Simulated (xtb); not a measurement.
# CH3F2Si (SMILES C[Si](F)F): GFN2-xTB

What is the electronic atomisation energy of CH3F2Si at GFN2-xTB? 

Program for the calculation: xtb 6.7.1.

5 further runs of the same task are left out: 5 set aside as unsound or not needed.

## (1) The molecule

CH3F2Si: 7 atoms, total charge 0, spin state doublet. SMILES: `C[Si](F)F`. The coordinates come from a PBE0-D4/def2-TZVP relaxation.

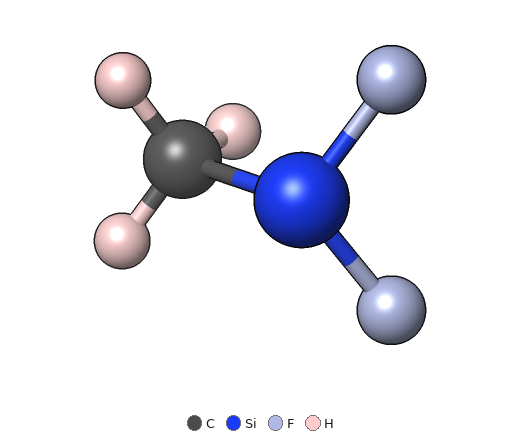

Viewed from a chosen angle; carbon dark grey, silicon blue, fluorine light blue, hydrogen pink.

## (2) Energy and gradient at GFN2-xTB

File mol.xyz:

```xyz
7

C     -0.274200     0.729000    -0.218000
Si     0.785100    -0.790400    -0.045500
F      1.077400    -1.037600     1.505800
F     -0.050900    -2.056800    -0.546000
H     -0.539200     0.893800    -1.263500
H      0.252700     1.607700     0.157300
H     -1.189800     0.586300     0.364200
```

Command:

```
$ xtb mol.xyz --grad -u 1 --json --gfn 2 | tee run.log
```

What it wrote:

```text
* xtb version 6.7.1
[...]
          :  # basis functions                  25          :
[...]
          :  # electrons                        25          :
[...]
          :  Hamiltonian                  GFN2-xTB          :
[...]
          :  net charge                          0          :
          :  unpaired electrons                  1          :
[...]
   *** convergence criteria satisfied after 12 iterations ***
[...]
         ::                     SUMMARY                     ::
         :::::::::::::::::::::::::::::::::::::::::::::::::::::
         :: total energy             -14.911539445294 Eh    ::
         :: gradient norm              0.026890729027 Eh/a0 ::
         :: HOMO-LUMO gap              4.408330881966 eV    ::
         ::.................................................::
         :: SCC energy               -15.002680722054 Eh    ::
         :: -> isotropic ES            0.031158858337 Eh    ::
         :: -> anisotropic ES          0.000166432790 Eh    ::
         :: -> anisotropic XC          0.000317618999 Eh    ::
         :: -> dispersion             -0.002964470154 Eh    ::
         :: repulsion energy           0.091141276761 Eh    ::
         :: add. restraining           0.000000000000 Eh    ::
         :: total charge               0.000000000000 e     ::
         :::::::::::::::::::::::::::::::::::::::::::::::::::::
[...]
        13        1.0000           -0.3183324              -8.6623 (HOMO)
        14                         -0.1563292              -4.2539 (LUMO)
[...]
     #   Z          covCN         q      C6AA      α(0)
     1   6 C        3.652    -0.181    24.398     7.093
     2  14 Si       2.290     0.540   175.792    28.592
     3   9 F        0.705    -0.249    11.770     4.051
     4   9 F        0.705    -0.249    11.770     4.051
     5   1 H        0.924     0.045     2.389     2.417
     6   1 H        0.924     0.045     2.390     2.417
     7   1 H        0.924     0.051     2.310     2.377
[...]
     #   Z sym  total        # sym  WBO       # sym  WBO       # sym  WBO
 ---------------------------------------------------------------------------
     1   6 C    3.978 --     6 H    0.992     5 H    0.992     7 H    0.976
                             2 Si   0.914
     2  14 Si   3.187 --     3 F    1.123     4 F    1.123     1 C    0.914
     3   9 F    1.220 --     2 Si   1.123
     4   9 F    1.220 --     2 Si   1.123
     5   1 H    0.998 --     1 C    0.992
     6   1 H    0.998 --     1 C    0.992
     7   1 H    0.997 --     1 C    0.976
 ---------------------------------------------------------------------------
[...]
molecular dipole:
                 x           y           z       tot (Debye)
 q only:        0.273       0.669      -0.482
   full:       -0.121       0.795      -0.328       2.206
molecular quadrupole (traceless):
[...]
          | TOTAL ENERGY              -14.911539445294 Eh   |
          | GRADIENT NORM               0.026890729027 Eh/α |
          | HOMO-LUMO GAP               4.408330881966 eV   |
           -------------------------------------------------
[...]
```

Standard error:

```text
normal termination of xtb
```

Run time: 0.025 s. Hardware: 1 thread of Intel Xeon 6975P-C (Granite Rapids), shared host.

## (3) The C atom: a single-point energy at GFN2-xTB

File in.coord:

```
$coord angs
     0.0000000     0.0000000     0.0000000  C
$end
```

Command:

```
$ xtb in.coord --gfn 2 -u 2 --scc | tee in.out
```

What it wrote (excerpt; [...] marks lines left out):

```text
* xtb version 6.7.1
[...]
          :  # basis functions                   4          :
[...]
          :  # electrons                         4          :
[...]
          :  Hamiltonian                  GFN2-xTB          :
[...]
          :  net charge                          0          :
          :  unpaired electrons                  2          :
[...]
   *** convergence criteria satisfied after 45 iterations ***
[...]
         ::                     SUMMARY                     ::
         :::::::::::::::::::::::::::::::::::::::::::::::::::::
         :: total energy              -1.793296371365 Eh    ::
         :: gradient norm              0.000000000000 Eh/a0 ::
         :: HOMO-LUMO gap              0.000000000000 eV    ::
         ::.................................................::
         :: SCC energy                -1.793296371365 Eh    ::
         :: -> isotropic ES           -0.025000000000 Eh    ::
         :: -> anisotropic ES          0.000000000000 Eh    ::
         :: -> anisotropic XC          0.000000000000 Eh    ::
         :: -> dispersion              0.000000000000 Eh    ::
         :: repulsion energy           0.000000000000 Eh    ::
         :: add. restraining           0.000000000000 Eh    ::
         :: total charge               0.000000000000 e     ::
         :::::::::::::::::::::::::::::::::::::::::::::::::::::
[...]
         3        0.6667           -0.4732266             -12.8772 (HOMO)
         4        0.6667           -0.4732266             -12.8772 (LUMO)
[...]
molecular dipole:
                 x           y           z       tot (Debye)
 q only:        0.000       0.000       0.000
   full:        0.000       0.000       0.000       0.000
molecular quadrupole (traceless):
[...]
          | TOTAL ENERGY               -1.793296371365 Eh   |
          | GRADIENT NORM               0.000000000000 Eh/α |
          | HOMO-LUMO GAP               0.000000000000 eV   |
           -------------------------------------------------
[...]
```

Standard error:

```text
normal termination of xtb
```

Run time: 0.021 s. Hardware: 1 thread of Intel Xeon 6975P-C (Granite Rapids), shared host.

## (4) The F atom: the energy at GFN2-xTB

File detailed.inp:

```
$chrg 0
$spin 1
$end
```

File mol.coord:

```
$coord
      0.000000000000      0.000000000000      0.000000000000  f
$end
```

Run the same way, it converges to -4.61934 Eh (log not shown).

## (5) The H atom: the energy at GFN2-xTB

File xcontrol:

```
$chrg 0
$spin 1
$end
```

File mol.xyz:

```xyz
1
H
H      0.00000000     0.00000000     0.00000000
```

Run the same way, it converges to -0.39348 Eh (log not shown).

## (6) The Si atom: a single-point energy at GFN2-xTB

File struc.xyz:

```xyz
1

Si     0.00000000     0.00000000     0.00000000
```

Run the same way, it converges to -1.56961 Eh (log not shown).

## (7) What came out

Level: GFN2-xTB.

| quantity | value |
| --- | --- |
| molecule: total energy | -14.91154 Eh |
| molecule: dipole moment | 2.21 D |
| molecule: HOMO energy (partly filled) | -8.66 eV |
| molecule: LUMO energy | -4.25 eV |
| molecule: dispersion energy | -7.78 kJ/mol |
| molecule: largest force on an atom | 0.912 eV/Å |
| molecule: mean polarisability (D4 model) | 51.0 bohr³ |
| C atom: total energy | -1.79330 Eh |
| C atom: dipole moment | 0.00 D |
| C atom: HOMO energy (partly filled) | -12.88 eV |
| C atom: LUMO energy | -12.88 eV |
| C atom: mean polarisability (D4 model) | 12.3 bohr³ |
| F atom: total energy | -4.61934 Eh |
| F atom: dipole moment | 0.00 D |
| F atom: HOMO energy (partly filled) | -15.75 eV |
| F atom: mean polarisability (D4 model) | 3.6 bohr³ |
| H atom: total energy | -0.39348 Eh |
| H atom: dipole moment | 0.00 D |
| H atom: HOMO energy (partly filled) | -10.71 eV |
| H atom: mean polarisability (D4 model) | 5.0 bohr³ |
| Si atom: total energy | -1.56961 Eh |
| Si atom: dipole moment | 0.00 D |
| Si atom: HOMO energy (partly filled) | -4.84 eV |
| Si atom: LUMO energy | -4.84 eV |
| Si atom: mean polarisability (D4 model) | 38.9 bohr³ |
| electronic atomisation energy | 30.735 eV |

**Reading.** The method runs without spin polarisation, so open shells lack the exchange term that lowers high spin: such energies come out too high. The largest force (molecule) is 0.91 eV/Å: the shape isn't a stationary point for this species at this level. Taking the molecule apart into free atoms costs 30.74 eV (709 kcal/mol), before zero-point energy and without spin-orbit coupling. Tight-binding and semi-empirical models aren't fitted to free atoms, so this value can be far from the true one. Mulliken charges (molecule) run from -0.25 on F4 to +0.54 on Si2.
